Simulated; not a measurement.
Single-point calculation of Lu₂AsP

Lu₂AsP (P4/mmm, 4 atoms in the cell), computed with DFT, r2SCAN, plane waves, PAW, no spin polarisation.

The structure was built on a prototype by a generator; it need not be a known phase. The geometry comes from this level: r2SCAN. It belongs to a series of runs on one base structure; here: basis.ecutwfc = 200. Figures and captions count atoms from 1; the log counts them from 0 in places.

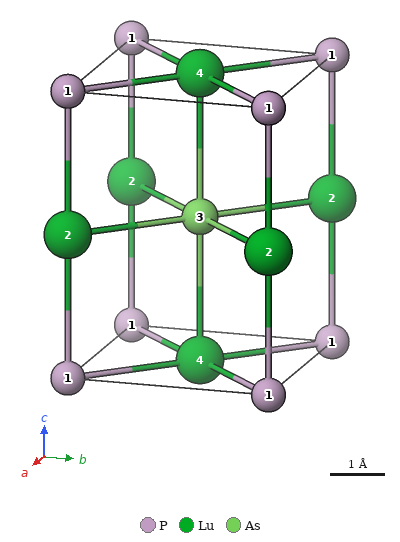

Figure 1. The input geometry (ball-and-stick view of the cell of the calculation, seen slightly off an axis; atoms are numbered from 1 in the order of the input). An atom can appear more than once, as a periodic image. Near neighbours in the periodic cell (some may lie outside the picture): P has 6 Lu at 2.80 Å; Lu has 4 As at 2.80 Å and 2 P at 2.80 Å; As has 6 Lu at 2.80 Å; Lu has 2 As at 2.80 Å and 4 P at 2.80 Å.

The input:
```yaml
crystal:
  lattice:
    - [3.9607540755, 0.0, 0.0]
    - [0.0, 3.9607540755, 0.0]
    - [0.0, 0.0, 5.5974543435]
  atoms:
    - { symbol: P, position: [0.0, 0.0, 0.0] }
    - { symbol: Lu, position: [0.0, 0.0, 0.5] }
    - { symbol: As, position: [0.5, 0.5, 0.5] }
    - { symbol: Lu, position: [0.5, 0.5, 0.0] }
kpoints:
  mp_grid: { grid: [4, 4, 4] }
hamiltonian:
  xc: r2scan
scf:
  occupations: { method: fermi_dirac, width: 0.02 }
  n_extra_bands: 5
output:
  forces: true
  stress: true
  eigenvalues: true
basis:
  ecutwfc: 200
```

Hardware: 4 threads of Arm Neoverse N1, 112 GiB of memory available, shared host.

Launch command:
```bash
dft run input.yaml --threads 4 --pin off --max-ram 3686MiB --backend cpu --events-out ev --progress --plain --runs-dir out
```

Output:
```
Warning: basis.ecutwfc = 200 eV is below the records' recommended 500 eV, and the density's cutoff is lower with it unless basis.ecutrho_ratio is high enough to keep the records' density cutoff: compare with a run at a higher cutoff
scf.n_extra_bands = 5 over 35 filled bands (N_el = 70.0): the run solves 40 bands
Engine: dft, aarch64-unknown-linux-gnu
Pseudopotentials: kind: paw
Pseudopotential: P, paw, valence charge 5, recommended cutoff 500 eV (meta_gga), P.paw
Pseudopotential: Lu, paw, valence charge 25, recommended cutoff 500 eV (meta_gga), Lu.paw
Pseudopotential: As, paw, valence charge 15, recommended cutoff 500 eV (meta_gga), As.paw
Functional definition: r2SCAN
  parameter k0 = 0.174
  parameter k1 = 0.065
  parameter a1 = 4.9479
  exchange = r2scan_x(k0 = k0, k1 = k1, a1 = a1)
  correlation = r2scan_c
Crystal: 4 atoms, lattice volume = 87.810 Å³
Basis set: ecut = 200 eV, 569 PW (Γ), exchange–correlation on 80×80×108 points (64 copies of the dense FFT grid, shifted against one another)
Bands: 40, of which v1, the nominal top of the filled ones, is band 35 counted from 1 (34 counted from 0)
Symmetry: 16 space group operations
Space group: P4/mmm (ITA 123), of the structure as read, at distance tolerance 4.4e-5 Å
k-points: 18 of 64
Non-local potential: P, projectors of the file, l = 0: 2, l = 1: 2, l = 2: 2
Non-local potential: Lu, projectors of the file, l = 0: 3, l = 1: 2, l = 2: 2, l = 3: 3
Non-local potential: As, projectors of the file, l = 0: 2, l = 1: 2, l = 2: 3, l = 3: 1
PAW form: soft (Blöchl's): semilocal exchange-correlation on the pseudo side does not see the compensation charge
PAW frozen core: P, regenerated for the run's functional (the file was generated under x = pbe(κ = 0.804, μ = 0.2195149727645171), c = pbe(β = 0.06672455060314922))
PAW frozen core: Lu, regenerated for the run's functional (the file was generated under x = pbe(κ = 0.804, μ = 0.2195149727645171), c = pbe(β = 0.06672455060314922))
PAW frozen core: As, regenerated for the run's functional (the file was generated under x = pbe(κ = 0.804, μ = 0.2195149727645171), c = pbe(β = 0.06672455060314922))
PAW one-centre angular grid: P, 302 points (default); XC on 160 Gauss nodes
PAW one-centre angular grid: Lu, 974 points (default); XC on 160 Gauss nodes
PAW one-centre angular grid: As, 590 points (default); XC on 160 Gauss nodes
Initial density: superposition of atomic densities (neutral atoms: chi_scale 0, normalization atom), corrected by the library's trained network
Initial wavefunctions: pseudopotential atomic-orbital guess
Functional: x = r2scan, c = r2scan; τ floored in thin density (d = 2e-4 eV/Å³)
SCF iter   1: F=—  HF=-35103.001955 eV  |F-HF|=—  |Δ(HF+E_count)|=         —  Δρ=3.93e-2  dr2=6.76e-1  dr2_τ=1.84e-1  ethr=1.77e-3  ⟨swp⟩=5.7  Hψ=2359  notcnv=0
preconditioner: auto → Kerker (q_TF=auto, 2.627 Å⁻¹)  [metal: Δε(μ)=0.040 eV  Ē_g=13.141 eV  σ=0.020 eV  W_gap=0.44  n_scr=28 (ndim 8)  ℏωp=29.7 eV  f_vac=0.000  D(μ)=1.68/eV (n_scr^D=6)]
SCF iter   2: F=—  HF=-35096.408708 eV  |F-HF|=—  |Δ(HF+E_count)|=    6.59e0  Δρ=1.99e-2  dr2=3.24e-1  dr2_τ=6.15e-2  ethr=9.66e-4  ⟨swp⟩=3.0  Hψ=1988  notcnv=0  defer=14
preconditioner: auto → Resta (q_TF=auto, 2.627 Å⁻¹)  ε∞=4.4  [insulator: Δε(μ)=0.164 eV  Ē_g=16.074 eV  σ=0.020 eV  W_gap=0.97  n_scr=28 (ndim 8)  ℏωp=29.7 eV  f_vac=0.000  D(μ)=0.14/eV (n_scr^D=0)  ε∞_Penn≈4.4]
SCF iter   3: F=—  HF=-35096.033211 eV  |F-HF|=—  |Δ(HF+E_count)|=   3.75e-1  Δρ=1.47e-2  dr2=1.58e-1  dr2_τ=7.75e-3  ethr=4.62e-4  ⟨swp⟩=2.0  Hψ=1569  notcnv=0  defer=15
SCF iter   4: F=—  HF=-35095.969113 eV  |F-HF|=—  |Δ(HF+E_count)|=   6.41e-2  Δρ=1.95e-3  dr2=3.94e-3  dr2_τ=1.83e-4  ethr=2.26e-4  ⟨swp⟩=2.1  Hψ=1028  notcnv=0  defer=15
SCF iter   5: F=—  HF=-35095.969679 eV  |F-HF|=—  |Δ(HF+E_count)|=   5.66e-4  Δρ=6.92e-4  dr2=2.15e-4  dr2_τ=2.50e-5  ethr=5.63e-6  ⟨swp⟩=2.0  Hψ=1410  notcnv=0  defer=15
SCF iter   6: F=—  HF=-35095.969606 eV  |F-HF|=—  |Δ(HF+E_count)|=   7.30e-5  Δρ=8.93e-5  dr2=1.01e-5  dr2_τ=4.62e-7  ethr=3.07e-7  ⟨swp⟩=2.0  Hψ=1327  notcnv=0  defer=15
SCF iter   7: F=—  HF=-35095.969608 eV  |F-HF|=—  |Δ(HF+E_count)|=   1.95e-6  Δρ=2.83e-5  dr2=6.94e-7  dr2_τ=1.03e-7  ethr=1.45e-8  ⟨swp⟩=2.7  Hψ=1223  notcnv=0  defer=15
SCF iter   8: F=-35095.969608 eV  HF=-35095.969608 eV  |F-HF|=3.60e-9  |Δ(HF+E_count)|=   4.44e-8  Δρ=5.60e-6  dr2=3.55e-8  dr2_τ=2.46e-9  ethr=1.43e-10  ⟨swp⟩=8.6  Hψ=2743  notcnv=0
SCF 1 converged in 8 iterations: F = -35095.969608 eV  dr2 = 3.55e-8
  greatest PAW one-centre occupation: 1.025 electrons in one spin orbital (limit 2), on the Lu atom at site 1 (counted from 0), in its partial waves of l = 1
SCF converged after 8 iterations
Free energy (F): -35095.969608 eV
Harris-Foulkes:  -35095.969608 eV  (|F-HF|=3.60e-9)
Internal energy: -35095.969487 eV  (E = F + TS)
E sigma→0 (E₀):  -35095.969548 eV
Entropy (-TS):   -0.000121 eV (-0.030 meV/atom)
Fermi energy:    12.723214 eV
--- Per-component energies (eV) ---
  E_band       = -469.585951
  E_kinetic    = 1042.601676
  E_local      = -15677.313481  (includes V_loc(G=0)·N_el)
  E_nonlocal   = 789.763740
  E_hartree    = 6878.428618
  E_xc         = -568.085371
  E_vxc        = -741.943579  (∫ρ·V_xc dr)
  E_paw        = -17467.905893  (= ΣΔE_a)
  E_vpaw       = 321.397427  (= ΣTr[D̂ρ^β])
  E_aug_tail   = 0.001901  (compensation charges beyond the density's cutoff)
  E_vtau       = 39.060295  (kinetic-family band-sum trace: ∫τ·v_τ [+ j·A + Jᵃ·Aᵃ] dr)
  E_ewald      = -10093.267474
  E_core_change = -0.193204  (= ΣΔE_core)
  E_smearing   = -0.000121  (= −TS)
  E_closure    = 0.000000  (closes the sum)
  Σ components = -35095.969608   (vs F -35095.969608, Δ=0.00e0)
--- Forces (eV/Å), atoms counted from 1 ---
  atom   1  P     -0.00000000    -0.00000000     0.00000000
  atom   2  Lu    -0.00000000     0.00000000     0.00000000
  atom   3  As     0.00000000     0.00000000     0.00000000
  atom   4  Lu     0.00000000    -0.00000000     0.00000000
  max |Σ_I F_I| component: 2.56e-29 eV/Å
--- Stress (GPa, compression-positive) ---
        0.368987       0.000000       0.000000
        0.000000       0.368987       0.000000
        0.000000       0.000000      -0.688766
  P = ⅓ Tr σ = 0.0164 GPa (0.164 kbar)
--- Band table (eV; the first three rows and the last of 18) ---
  k-point 0: bands = ["-46.6608", "-46.6444", "-26.1239", "-26.0926", "-26.0851", "-25.9372", "-25.9372", "-15.8814", "-15.8693", "-15.8693", "-15.8002", "-15.7987", "-15.7987", "0.8616", "1.0610", "1.0610", "1.1680", "1.1739", "1.1898", "1.1898", "1.1915", "1.2037", "1.2037", "1.2059", "1.2217", "1.2217", "1.4101", "1.4484", "2.6161", "9.3658", "11.7466", "11.7466", "12.5892", "13.2742", "13.2752", "13.2752", "14.7098", "14.7098", "14.7120", "15.4855"]
  k-point 1: bands = ["-46.6784", "-46.6495", "-26.1297", "-26.1164", "-26.1053", "-26.0150", "-26.0150", "-15.8798", "-15.8798", "-15.8666", "-15.8443", "-15.8332", "-15.8332", "1.0333", "1.0611", "1.0611", "1.0992", "1.0992", "1.1179", "1.1465", "1.1465", "1.1478", "1.1586", "1.2095", "1.2520", "1.2606", "1.2606", "1.2930", "2.5430", "9.1667", "11.3681", "11.7780", "11.7780", "12.6065", "12.6065", "12.8210", "14.2704", "15.6274", "15.8315", "15.8315"]
  k-point 2: bands = ["-46.6723", "-46.6564", "-26.0963", "-26.0828", "-26.0828", "-26.0470", "-26.0456", "-15.8803", "-15.8752", "-15.8712", "-15.8712", "-15.8256", "-15.8256", "1.1023", "1.1023", "1.1142", "1.1177", "1.1177", "1.1458", "1.1458", "1.1466", "1.1824", "1.1824", "1.2050", "1.2101", "1.2334", "1.2709", "1.5027", "2.3510", "9.6119", "9.6234", "11.9496", "11.9496", "12.0558", "12.0558", "13.4116", "13.5033", "15.9698", "16.1973", "17.3044"]
  k-point 17: bands = ["-46.6534", "-46.6377", "-26.0638", "-26.0063", "-26.0063", "-25.9764", "-25.9360", "-15.9070", "-15.9070", "-15.8595", "-15.8595", "-15.8373", "-15.8252", "1.1764", "1.1919", "1.1919", "1.2058", "1.2263", "1.2263", "1.2438", "1.2438", "1.2487", "1.2597", "1.2597", "1.2704", "1.2823", "1.2881", "2.2940", "3.3206", "9.8810", "9.8810", "9.9423", "9.9423", "9.9495", "9.9785", "16.2941", "16.2941", "16.3199", "16.3199", "16.5353"]
```

Results in brief:

| quantity | value |
| --- | --- |
| outcome | converged |
| space group (tolerance 0.01 Å) | P4/mmm (123) |
| electrons treated | 70 |
| free energy | −35095.9696 eV |
| Fermi energy | 12.723 eV |
| band gap | none (metallic) |
| pressure | 0.02 GPa |
| largest force (length of the vector) | under 0.001 eV/Å |
| wall time | 1.9 s (CPU time 6.1 s) |
| peak memory | 0.37 GiB |

Remarks:

Settings chosen away from the usual ones: basis.ecutwfc = 200. The program warns: the cutoff is below the recommended one.
